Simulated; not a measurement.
System: C4H8S (SMILES C1CCSC1).

Input file:

```
crystal:
  periodic: [false, false, false]
  atoms:
    - {symbol: C, position_ang: [-0.382764, 0.819193, 0.512448]}
    - {symbol: C, position_ang: [0.118222, -0.573967, 0.858324]}
    - {symbol: C, position_ang: [1.070278, -0.975042, -0.256962]}
    - {symbol: S, position_ang: [0.346881, -0.321178, -1.796635]}
    - {symbol: C, position_ang: [-0.840010, 0.761596, -0.936243]}
    - {symbol: H, position_ang: [-1.193087, 1.143706, 1.170816]}
    - {symbol: H, position_ang: [0.435491, 1.539165, 0.611939]}
    - {symbol: H, position_ang: [-0.725438, -1.270387, 0.890477]}
    - {symbol: H, position_ang: [0.613498, -0.606467, 1.832504]}
    - {symbol: H, position_ang: [2.059822, -0.537120, -0.108671]}
    - {symbol: H, position_ang: [1.181049, -2.056169, -0.345314]}
    - {symbol: H, position_ang: [-0.841633, 1.741318, -1.414840]}
    - {symbol: H, position_ang: [-1.842310, 0.335329, -1.017842]}
basis:
  gaussian: {orbitals: def2-TZVPP}
hamiltonian: {xc: pbe0, dispersion: d4}
output: {orbitals: {seedname: orbitals}}
```

Command:

```sh
dft run in.yaml --threads 4 --pin off --events-out ev --progress --plain --max-ram 10444MiB
```

Geometry: PBE0-D4/def2-TZVP.

The calculation used an electronic-structure code, RKS PBE0-D4/def2-TZVPP.

**What will maps of the electron density and electron localisation function show?**

C–S (1.82 Å): ρ is about 1.2 e/Å³ halfway; the ELF peaks at about 0.90 between the atoms, as expected for a shared electron pair.

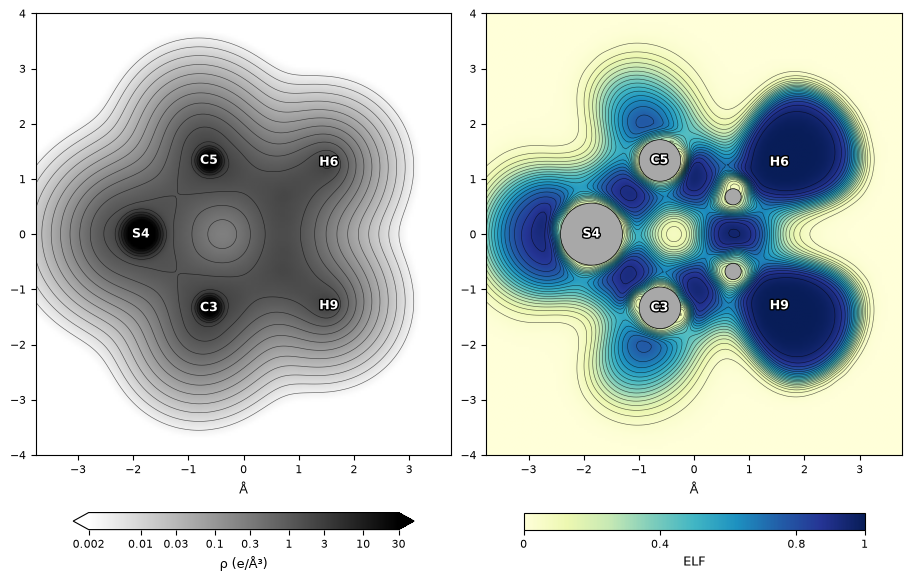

Computed electron density and electron localisation function on the plane of atoms C3, S4 and C5, in this order. Grey discs cover the atomic cores in the ELF map. 

The PBE0-D4/def2-TZVPP single point behind this (13 atoms in its input) took 3.5 s (wall time) on 4 threads of Arm Neoverse V2. The host was shared, so the time is rough. The program was a development build.
